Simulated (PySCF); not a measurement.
# NMR shielding calculation, with input and output: C$_{4}$H$_{10}$

- system: C$_{4}$H$_{10}$
- method: GIAO KT2/pcSseg-1 NMR shielding, non-relativistic, IEF-PCM chloroform (PySCF 2.14.0)

The geometry comes from this level: GFN2-xTB, MD frame at 4999.5 fs, 500 K. Figures and captions count atoms from 1; the log counts them from 0 in places.

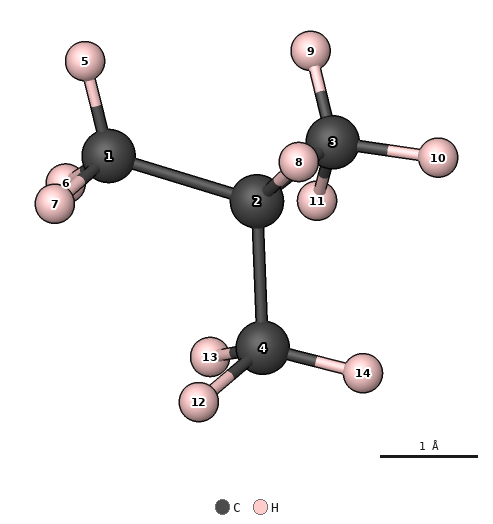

*The structure (ball-and-stick view, seen at a tilt; atoms are numbered from 1 in the order of the input).*

Bond lengths as drawn: C–C 1.51 to 1.60 Å and C–H 1.02 to 1.15 Å.

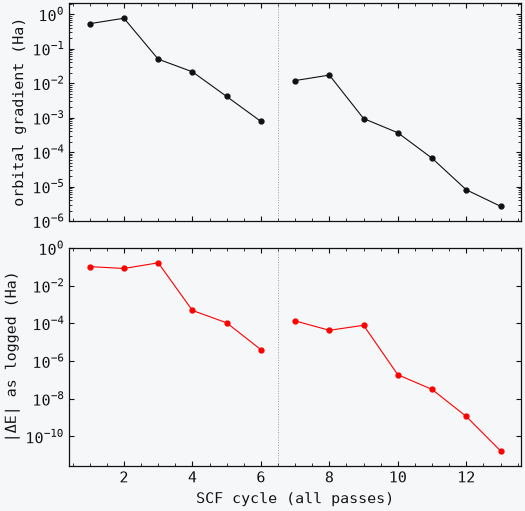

*Convergence of the self-consistent field: orbital gradient and size of the energy change against the SCF cycle. The dotted line marks the change from a coarse to the final integration grid.*

The first 6 cycles use a coarse grid, the final grid takes over at cycle 7, and the field converges after 13 cycles in all.

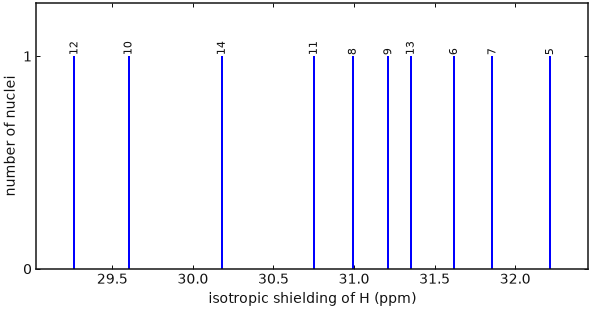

*Isotropic shieldings of the hydrogen nuclei in this fixed geometry, labelled by atom number; shielding grows to the right, so chemical shift grows to the left.*

The least shielded is H12 (29.3 ppm), the most shielded H5 (32.2 ppm).

These pictures come from the run below.

## The input
```
{"job": {"kind": "nmr", "xc": "KT2", "basis": "pcSseg-1", "pop": false, "solvent": "chloroform"}, "charge": 0, "multiplicity": 1}
C      0.420310    -0.616409     0.365694
C     -0.327428     0.263559    -0.741666
C     -0.569242     1.673173    -0.255463
C     -1.704101    -0.336497    -1.003990
H      1.384601    -0.399397     0.630932
H     -0.177434    -0.630872     1.269799
H      0.509967    -1.616860     0.052157
H      0.325896     0.376795    -1.535718
H      0.085909     2.149168     0.401368
H     -0.849205     2.282626    -1.156545
H     -1.490331     1.698164     0.374882
H     -1.641661    -1.450945    -1.273926
H     -2.095008    -0.356108    -0.026753
H     -2.136736     0.256803    -1.780668
```

The first line tells a small driver script what to run in PySCF; the rest is the geometry in Å.

Launch command:
```bash
OMP_NUM_THREADS=1 python <driver script> task.json out
```

## The program's output
```
coarse grid: 10544 points
cycle   1  E = -161.0593711135  dE =  1.036e-01  |g| = 5.339e-01  |ddm| = 3.012e+00
cycle   2  E = -160.9767510858  dE =  8.262e-02  |g| = 7.670e-01  |ddm| = 1.201e+00
cycle   3  E = -161.1417864758  dE = -1.650e-01  |g| = 4.990e-02  |ddm| = 7.532e-01
cycle   4  E = -161.1422746009  dE = -4.881e-04  |g| = 2.142e-02  |ddm| = 6.489e-02
cycle   5  E = -161.1423824136  dE = -1.078e-04  |g| = 4.123e-03  |ddm| = 1.814e-02
cycle   6  E = -161.1423864758  dE = -4.062e-06  |g| = 7.795e-04  |ddm| = 4.418e-03
final grid: 98552 points
cycle   7  E = -161.1441973900  dE = -1.365e-04  |g| = 1.193e-02  |ddm| = 3.789e-02
cycle   8  E = -161.1441542631  dE =  4.313e-05  |g| = 1.721e-02  |ddm| = 2.419e-02
cycle   9  E = -161.1442340874  dE = -7.982e-05  |g| = 9.433e-04  |ddm| = 1.544e-02
cycle  10  E = -161.1442342761  dE = -1.887e-07  |g| = 3.651e-04  |ddm| = 1.077e-03
cycle  11  E = -161.1442343075  dE = -3.145e-08  |g| = 6.673e-05  |ddm| = 2.933e-04
cycle  12  E = -161.1442343087  dE = -1.151e-09  |g| = 8.074e-06  |ddm| = 7.649e-05
cycle  13  E = -161.1442343087  dE = -1.728e-11  |g| = 2.692e-06  |ddm| = 1.150e-05
converged SCF energy = -161.1442343087

GIAO shielding tensors (ppm)
atom      isotropic    diamagn.    paramagn.     s11        s22        s33       span
  0 C      166.240     248.865     -82.625    147.509    152.470    198.742     51.233
  1 C      161.283     246.397     -85.114    152.917    161.876    169.056     16.139
  2 C      159.522     248.427     -88.906    136.817    148.844    192.904     56.087
  3 C      155.679     251.083     -95.404    126.713    158.587    181.738     55.025
  4 H       32.217      33.547      -1.330     28.089     29.161     39.401     11.313
  5 H       31.621      32.299      -0.678     28.516     29.610     36.736      8.220
  6 H       31.859      32.912      -1.052     27.472     29.591     38.515     11.043
  7 H       30.993      33.812      -2.819     26.857     29.648     36.474      9.617
  8 H       31.213      31.983      -0.770     27.180     28.509     37.950     10.770
  9 H       29.601      28.843       0.758     25.416     26.973     36.414     10.998
 10 H       30.751      30.689       0.062     27.385     29.887     34.982      7.597
 11 H       29.265      28.918       0.347     25.336     26.774     35.685     10.349
 12 H       31.353      32.440      -1.087     28.668     30.622     34.769      6.101
 13 H       30.180      30.139       0.041     25.973     28.072     36.495     10.521
```

## Key numbers

- outcome: converged
- total energy: −161.144234 hartree
- HOMO: −7.57 eV
- LUMO: 0.72 eV
- dipole moment: 0.14 D
- isotropic shielding, C: 155.7 to 166.2 ppm
- isotropic shielding, H: 29.3 to 32.2 ppm
- hardware: 1 CPU thread, shared host
- wall time: 6.9 s
- peak memory: 0.52 GiB

Hardware: one thread of AMD EPYC 7B13. The machine was shared with other jobs.
